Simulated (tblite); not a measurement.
## C4H8O3: molecular dynamics (part 1 of 2)

- system: C4H8O3, SMILES COCC(=O)OC
- method: GFN2-xTB Langevin dynamics, gas phase (tblite 0.8.0)

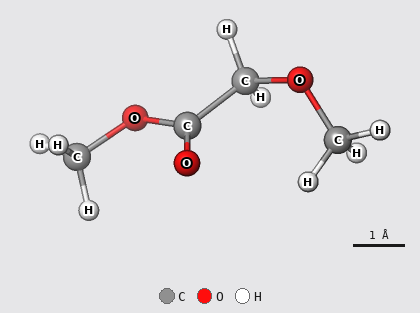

The input geometry (ball-and-stick view, seen at a tilt). Bond lengths as drawn: C–C 1.53 Å, C–H 1.09 to 1.10 Å and C–O 1.20 to 1.42 Å.

Results in brief

- outcome: finished
- mean temperature over the second half: 470 K
- trajectory: 25 frames kept, 8100 fs
- hardware: 1 CPU thread, shared host
- wall time: 23 s
- peak memory: 0.46 GiB

The input
```
{"job": {"dt": 1.5, "steps": 5000, "equilibration": 400, "friction": 0.005, "h_mass": 4.0, "temperature": 500, "xc": "GFN2-xTB", "basis": "xTB", "kind": "md"}, "charge": 0, "multiplicity": 1}
C     -2.489887     0.344366    -0.532300
O     -1.966063    -0.163702     0.676584
C     -0.731296    -0.803843     0.548033
C      0.440767     0.126488     0.252621
O      0.377233     1.300645     0.014418
O      1.586436    -0.566351     0.285950
C      2.773133     0.175875     0.025674
H     -2.596976    -0.454618    -1.276845
H     -1.862107     1.139174    -0.941011
H     -3.470533     0.745857    -0.287002
H     -0.754551    -1.571688    -0.243100
H     -0.538073    -1.300845     1.502645
H      2.880426     0.983354     0.752196
H      3.595354    -0.529268     0.111417
H      2.738482     0.606512    -0.976929
```

The first line tells a small driver script what to run in tblite; the rest is the geometry in Å.

Launched with:
```bash
OMP_NUM_THREADS=1 python <driver script> task.json out
```

Output
```
t/fs     T/K   E - E0/eV
     0.0    494.1    -0.0000
   337.5    394.2     0.8889
   675.0    682.6     1.1555
  1012.5    568.1     0.6616
  1350.0    513.2     0.8710
  1687.5    732.3     0.9667
  2025.0    378.0     0.8995
  2362.5    285.3     0.8262
  2700.0    463.4     0.7758
  3037.5    426.3     1.1337
  3375.0    507.3     0.8480
  3712.5    563.2     0.9521
  4050.0    541.0     1.0264
  4387.5    475.7     0.8452
  4725.0    502.3     0.8907
  5062.5    631.7     1.1239
  5400.0    360.8     0.9314
  5737.5    480.3     0.6960
  6075.0    455.0     0.7695
  6412.5    511.8     0.7638
  6750.0    526.8     0.7701
  7087.5    426.4     0.6545
  7425.0    549.3     0.9297
  7762.5    365.2     0.8756
  8100.0    277.7     1.0365
```

Trajectory as extended XYZ (Å, eV, eV/Å), 25 frames, from step=0 to step=5400
```
15
Properties=species:S:1:pos:R:3:forces:R:3 step=0 time_fs=0.0 energy=-675.72951 temperature=494.1
C    -2.4899    0.3444   -0.5323    0.0000   0.0000   0.0000
O    -1.9661   -0.1637    0.6766    0.0000  -0.0010   0.0020
C    -0.7313   -0.8038    0.5480    0.0000   0.0000   0.0000
C     0.4408    0.1265    0.2526    0.0010   0.0000  -0.0010
O     0.3772    1.3006    0.0144   -0.0010  -0.0010   0.0010
O     1.5864   -0.5664    0.2860    0.0020  -0.0010   0.0000
C     2.7731    0.1759    0.0257    0.0010   0.0000   0.0000
H    -2.5970   -0.4546   -1.2768    0.0000  -0.0010  -0.0010
H    -1.8621    1.1392   -0.9410    0.0000   0.0020  -0.0010
H    -3.4705    0.7459   -0.2870   -0.0010   0.0020   0.0000
H    -0.7546   -1.5717   -0.2431    0.0000  -0.0010   0.0000
H    -0.5381   -1.3008    1.5026   -0.0010   0.0000   0.0000
H     2.8804    0.9834    0.7522    0.0000   0.0010  -0.0010
H     3.5954   -0.5293    0.1114    0.0000   0.0000   0.0000
H     2.7385    0.6065   -0.9769    0.0000   0.0000   0.0010
15
Properties=species:S:1:pos:R:3:forces:R:3 step=225 time_fs=337.5 energy=-674.84057 temperature=394.2
C    -2.5129   -1.3214   -0.6662    1.3130   1.3520   0.5860
O    -2.7081   -0.3491    0.4026   -0.8400   0.0440  -0.1640
C    -1.7083   -0.0597    1.3823   -0.9030   1.2870  -0.2870
C    -0.4827    0.5756    0.6585   -0.1450   1.4620   0.7820
O    -0.2612    1.7683    0.4567   -0.3940  -2.8750   0.1420
O     0.2241   -0.4904    0.4039    1.8040  -1.0600  -1.6950
C     1.3938   -0.4944   -0.5072   -1.1170   1.7390   1.3570
H    -1.5516   -1.7778   -0.3692   -0.6630  -0.6690  -0.6980
H    -2.3906   -0.7883   -1.6504    0.0460  -0.2320   0.8390
H    -3.3955   -1.9554   -0.7788    0.3790  -0.0510   0.5330
H    -1.5111   -0.9214    2.0644    0.2720   0.4910  -0.7180
H    -2.1260    0.7909    1.9696   -0.2010  -0.6780  -0.1750
H     1.7766    0.5063   -0.4177    0.3840   0.7080  -0.2500
H     2.1403   -1.1365   -0.1323    0.4200  -1.0800   0.3510
H     1.1039   -0.6636   -1.5160   -0.3570  -0.4380  -0.6030
15
Properties=species:S:1:pos:R:3:forces:R:3 step=450 time_fs=675.0 energy=-674.57403 temperature=682.6
C    -2.4899   -1.1963   -0.2235    0.3180  -0.4290   0.4200
O    -1.9341   -0.2133   -1.0750   -0.0230   1.5520   1.0700
C    -1.6184    1.1098   -0.4301   -2.5160  -0.2420  -1.5770
C    -0.2666    1.2160    0.1754    3.0070   0.0390   1.5140
O     0.4870    2.1596    0.3419   -1.5380  -0.2500  -0.6540
O     0.0987    0.0100    0.6105   -0.3440  -2.2080   0.1910
C     1.2590   -0.4973    1.3660   -2.4130  -0.4730   1.0030
H    -1.7120   -1.6267    0.4271   -0.2140   0.2340   0.0500
H    -2.9725   -2.0444   -0.7142    0.6320   0.1720  -1.0790
H    -3.3396   -0.8662    0.3554   -0.0540   0.9130   0.6320
H    -2.4595    1.3574    0.3770    1.5570  -0.3770  -1.4830
H    -1.6854    1.8601   -1.3229   -0.0290  -1.1060   1.5210
H     2.1496   -0.1039    0.9555    0.8610   0.2180  -0.1530
H     1.0458   -0.1921    2.4309    0.6650  -0.0470  -0.9020
H     1.1952   -1.6611    1.3841    0.0920   2.0060  -0.5520
15
Properties=species:S:1:pos:R:3:forces:R:3 step=675 time_fs=1012.5 energy=-675.06789 temperature=568.1
C    -2.8403   -0.2698    0.5193   -1.6320  -2.3890  -0.9810
O    -2.0378   -0.0933   -0.5834    1.0050   0.8400  -0.8220
C    -1.1458    1.0108   -0.3871   -0.9700  -1.6730   1.0380
C    -0.1559    0.7333    0.7370    0.8680  -1.1120  -1.5840
O     0.0676    1.5542    1.5779    0.4820  -0.6220   0.4120
O     0.4991   -0.4709    0.4954   -0.3460   2.4300   0.7290
C     1.5818   -0.6869    1.3563    0.7720   0.5310   1.7080
H    -2.3482   -0.1132    1.4124    1.4990  -0.2250   2.0880
H    -3.2068   -1.3603    0.4297    0.2720   1.6000   0.3540
H    -3.6639    0.4167    0.5972   -0.9010   0.3840  -0.5960
H    -1.6932    1.8363   -0.0099   -0.7910   1.2710  -0.0040
H    -0.6759    1.2185   -1.3060    0.6580   0.1540  -1.0230
H     2.2728   -1.3861    0.9288   -0.0570  -0.6600  -0.3720
H     2.2488    0.2153    1.6036   -1.3350  -0.6360  -0.4810
H     1.1756   -1.0624    2.3261    0.4770   0.1080  -0.4670
15
Properties=species:S:1:pos:R:3:forces:R:3 step=900 time_fs=1350.0 energy=-674.85850 temperature=513.2
C    -2.4957   -0.3085    0.2850   -1.3160  -1.0090  -1.7910
O    -1.3224    0.0933   -0.3609   -0.9500  -1.1220  -1.1630
C    -0.4841    0.9036    0.2994    2.1580   0.6820   0.3890
C     0.4049    0.2944    1.4555    0.9340   0.3440  -0.3270
O     0.9680    1.0375    2.2372   -0.6060  -0.8620  -0.4750
O     0.5112   -1.0508    1.4709   -1.0690   1.4660  -1.6280
C     1.1611   -1.7024    2.5138   -0.6690   1.0820   0.9690
H    -2.3287   -1.1498    0.9378    0.1740  -0.6950   0.1680
H    -3.2033   -0.7134   -0.6619    1.3430   1.3250   2.6330
H    -2.8929    0.4706    0.9518   -0.4120   0.1480  -0.7440
H    -0.9849    1.6729    0.8752   -0.4310   0.7530  -0.0590
H     0.1300    1.3859   -0.5608   -0.3610  -0.5900   1.6650
H     2.2112   -1.7946    2.2953    0.3950   0.0930   0.3560
H     0.8671   -1.1480    3.4316    0.9660  -0.2400  -0.1000
H     0.6604   -2.6317    2.5552   -0.1560  -1.3740   0.1070
15
Properties=species:S:1:pos:R:3:forces:R:3 step=1125 time_fs=1687.5 energy=-674.76280 temperature=732.3
C    -1.3561   -0.3124   -1.0526    1.5490  -0.4100  -1.7230
O    -0.2684    0.1498   -0.3129   -1.2700   0.3850   2.1810
C    -0.7775    0.5128    0.9835    1.2560   0.3310   0.7000
C    -0.4036   -0.4844    2.1045    0.8610  -0.2050  -1.7900
O    -0.7832   -0.3279    3.2227    0.0090  -0.5770   0.6900
O     0.4569   -1.4094    1.6101   -1.1690   0.7930   0.0450
C     0.9651   -2.3848    2.4772   -1.4790   0.3230   0.8060
H    -2.1168   -0.8209   -0.5137   -0.1580  -1.1870   0.5420
H    -0.8270   -0.8952   -1.8362   -0.9780  -0.0390   0.1780
H    -1.8675    0.5165   -1.4796   -0.4360   1.0170  -0.8580
H    -1.9370    0.5334    1.0270    1.9290   0.9690  -0.0970
H    -0.0923    1.4038    1.3426   -1.9370  -0.8250  -0.7360
H     1.0336   -3.3313    2.0044   -0.7060  -0.9520  -0.5060
H     1.9436   -2.1455    2.6873    2.4230   0.8370   0.7780
H     0.3769   -2.3485    3.4084    0.1060  -0.4610  -0.2110
15
Properties=species:S:1:pos:R:3:forces:R:3 step=1350 time_fs=2025.0 energy=-674.82998 temperature=378.0
C    -0.9401    0.7030   -0.8905   -1.3200   2.6560  -1.6120
O    -0.5724    0.0050    0.1606    1.9230  -2.2790   1.4440
C    -1.6071   -0.3852    1.0121    1.4870   0.4360   1.0210
C    -0.8301   -0.7819    2.3331   -1.9390   0.0320   0.2750
O    -1.1026   -0.4383    3.4528    0.0090   0.5660  -0.1520
O    -0.0066   -1.7386    2.0491    1.8560  -1.1890   0.1830
C     0.7414   -2.3834    3.1722   -0.8480  -0.0020  -1.6890
H    -1.5118    0.2193   -1.6789   -0.9700  -0.3590   0.2610
H    -0.0647    0.9497   -1.4038    1.8350   0.6890  -0.7690
H    -1.3943    1.6945   -0.5583   -0.1810  -0.7580  -0.5880
H    -2.0697   -1.3014    0.6629   -0.6360   0.0190  -0.1240
H    -2.1842    0.5398    1.0379   -1.0150  -0.4850   0.9130
H    -0.0412   -2.6782    3.8553    0.1690   0.3060   0.7600
H     1.1456   -3.3163    2.7484    0.0750   0.5370  -0.0440
H     1.5318   -1.7198    3.5302   -0.4460  -0.1690   0.1210
15
Properties=species:S:1:pos:R:3:forces:R:3 step=1575 time_fs=2362.5 energy=-674.90327 temperature=285.3
C    -0.3971    1.3832   -0.2671   -0.2400   1.5180  -1.6210
O    -0.0733    0.7928    0.9499    0.3640   1.3810   0.1230
C    -0.7203   -0.4326    1.0497    0.8840  -0.7320   1.2530
C    -0.2952   -1.0636    2.4182   -1.2360   0.0380   0.0390
O    -0.9325   -1.0951    3.4628    0.5900   0.5110  -1.9880
O     0.8892   -1.6242    2.2430    0.3040   0.3000   1.8030
C     1.4841   -1.8978    3.5568    3.3860  -0.0090  -2.8360
H     0.1323    0.8755   -1.1253   -0.8500   0.0520   0.5920
H    -0.0976    2.4586   -0.3866    0.4310  -0.7990   0.8930
H    -1.5090    1.5097   -0.4291    0.7710  -0.8980   0.0290
H    -0.2477   -1.0603    0.2646   -1.0440  -0.2460   0.1290
H    -1.7820   -0.2354    1.0826   -0.5540  -0.5600  -0.5140
H     1.9181   -2.9011    3.4765   -0.2000   0.1050   0.2320
H     2.3719   -1.1715    3.6635   -1.3890  -0.8280   0.0700
H     0.7362   -1.8052    4.2533   -1.2180   0.1670   1.7970
15
Properties=species:S:1:pos:R:3:forces:R:3 step=1800 time_fs=2700.0 energy=-674.95366 temperature=463.4
C    -0.3011    1.5965   -0.3960    1.2290  -1.1000   0.9080
O    -0.3577    1.1759    0.9893   -0.0050   1.6810  -1.6680
C    -1.0386    0.0268    1.1239   -0.8640  -2.7520   1.6160
C    -0.8916   -0.3507    2.6892   -3.5190   0.3360  -2.3480
O    -1.9042   -0.4816    3.3526    1.6600   0.0420   0.0350
O     0.3498   -0.4216    2.9448    1.6610  -0.0280   0.3840
C     0.7295   -0.4042    4.2929    1.8660   0.8670   1.2840
H     0.1932    0.7670   -0.9988   -0.8530   0.9450   0.4010
H     0.3439    2.4318   -0.3309    1.0330   0.8590  -0.2330
H    -1.2147    1.9918   -0.7924   -0.8110  -0.5310  -0.1720
H    -0.5639   -0.7999    0.5347   -0.2350   0.2260   0.1880
H    -2.1408    0.0097    0.9061    0.6970   0.4410  -0.0180
H     1.8994   -0.4181    4.3754   -2.0130  -0.0150  -0.4030
H     0.3817    0.5828    4.7373    0.2560  -1.2880  -0.1480
H     0.3430   -1.2876    4.8077   -0.1010   0.3180   0.1750
15
Properties=species:S:1:pos:R:3:forces:R:3 step=2025 time_fs=3037.5 energy=-674.59583 temperature=426.3
C    -0.2355    0.1860    0.0958   -3.7790   1.6810  -1.0350
O    -0.2707    0.4953    1.4404    1.6080  -0.0100   0.6500
C    -1.3943    0.0360    2.1418    1.9560   0.2040   1.2830
C    -1.1351    0.2411    3.7051   -2.4530   0.5320  -3.0640
O    -2.0202    0.8431    4.2437    0.1880   0.4040   1.6620
O    -0.1024   -0.3583    4.1455    1.2490  -0.5050  -0.8820
C     0.2565   -0.2064    5.4508   -0.4340   0.3300   3.7530
H    -0.3305   -0.8431   -0.0940    0.0960  -1.6050  -0.1670
H     0.5769    0.5969   -0.4780    0.2200   0.4160   0.4040
H    -1.3210    0.6439   -0.3293    2.3280  -0.7570   0.2230
H    -1.5754   -1.0227    2.0519   -0.2610  -0.4950  -0.5490
H    -2.1917    0.6867    1.8803   -1.2760   0.1620  -0.1670
H     1.2856   -0.6070    5.6332   -0.8050   0.8000  -0.3560
H     0.0097    0.8111    5.9200    1.0990  -0.6150  -1.2030
H    -0.4254   -0.7661    6.1398    0.2640  -0.5390  -0.5520
15
Properties=species:S:1:pos:R:3:forces:R:3 step=2250 time_fs=3375.0 energy=-674.88149 temperature=507.3
C     0.7517   -0.6433    2.0045   -0.8850   0.1150  -0.5300
O    -0.2042   -0.6554    3.0912    1.4120  -1.4120  -0.7650
C    -1.3096    0.1288    3.0984   -1.5340   2.4540   0.4350
C    -1.5896    0.6242    4.6078   -1.4460  -0.7680  -3.2740
O    -2.6391    0.9694    5.0708   -0.5250  -0.1560  -0.4340
O    -0.4588    0.6649    5.1575    1.9900   0.9760   2.4120
C    -0.5276    1.2362    6.4495    1.0860   0.0240   2.7820
H     0.3879   -0.9302    0.9564   -0.0640  -0.1260   1.4940
H     1.5970   -1.2626    2.3030   -0.4100  -0.2430   0.0450
H     1.1442    0.3460    1.8664    0.1750   0.8870   0.0810
H    -2.2516   -0.2634    2.7108    0.0090  -0.7400  -0.1320
H    -1.2098    1.1099    2.5364    0.3280  -0.5900   0.3640
H    -0.5185    0.4222    7.2544    0.1890   0.7350  -1.0720
H     0.3381    1.9196    6.6609   -0.4240  -0.7990  -0.5370
H    -1.4201    1.8350    6.7115    0.0980  -0.3560  -0.8690
15
Properties=species:S:1:pos:R:3:forces:R:3 step=2475 time_fs=3712.5 energy=-674.77744 temperature=563.2
C     0.0564   -1.8284    3.0583   -0.1420   1.0530   0.5120
O    -0.0312   -0.6337    3.9625    2.7000  -3.1050   0.2220
C    -0.9905    0.2369    3.7306   -1.0190   2.8350  -2.0630
C    -1.3347    1.2927    4.8010   -0.5890  -0.4230  -2.4760
O    -2.3586    1.9434    4.7193    0.3310  -0.8500   0.0120
O    -0.3549    1.5218    5.6105   -0.2680  -0.0100   0.5870
C    -0.8203    2.3296    6.6682    1.7980  -0.1390   1.6380
H    -0.3870   -2.6476    3.6463   -0.0860   0.1450  -0.5070
H     1.1546   -2.0755    2.9437   -1.2850   0.5840  -0.1760
H    -0.5108   -1.6471    2.0697    1.0730  -0.2620   1.4930
H    -1.8963   -0.2231    3.4156   -1.3150  -0.4670  -0.1470
H    -0.6833    0.8882    2.8119   -0.4340  -0.2520   0.7790
H    -1.8729    2.5253    6.6083   -0.3440   0.3850  -0.1930
H    -0.6346    1.6915    7.5531    0.0140   0.6090   0.1030
H    -0.1850    3.2265    6.6869   -0.4350  -0.1030   0.2170
15
Properties=species:S:1:pos:R:3:forces:R:3 step=2700 time_fs=4050.0 energy=-674.70310 temperature=541.0
C    -0.3941   -2.8499    4.6429    1.7130  -0.4280   3.0710
O    -0.5135   -1.4906    4.8323   -0.1890   0.9280  -0.5320
C    -0.6862   -0.8055    3.6084    0.1220   1.2490   0.3880
C    -0.9985    0.6828    4.0461   -4.3850  -2.1550  -0.7640
O    -2.1707    0.9447    4.3391    2.2690  -0.1000   0.0120
O    -0.0279    1.5009    3.9695    1.7780   1.1960   0.2830
C    -0.1001    2.6167    4.8677    1.5770  -2.9130   0.8040
H    -0.1279   -3.2132    5.6971   -0.6940   0.0930  -1.0870
H     0.4714   -3.1325    4.0841    0.6050  -0.0650  -0.9810
H    -1.2650   -3.3050    4.2950   -1.4390  -0.7710  -0.6180
H    -1.4794   -1.2318    2.9863   -0.3810   0.1450   0.2970
H     0.2108   -0.8379    3.0064    0.7020   0.0530  -0.1840
H    -0.6746    3.3914    4.6570   -2.7930   3.3500  -2.0980
H    -0.5335    2.2467    5.7589   -0.3110  -0.6300   1.4210
H     0.8639    2.9873    5.0791    1.4270   0.0490  -0.0130
```

Hardware used: one thread of Intel Xeon Platinum 8581C. The machine was shared with other jobs.
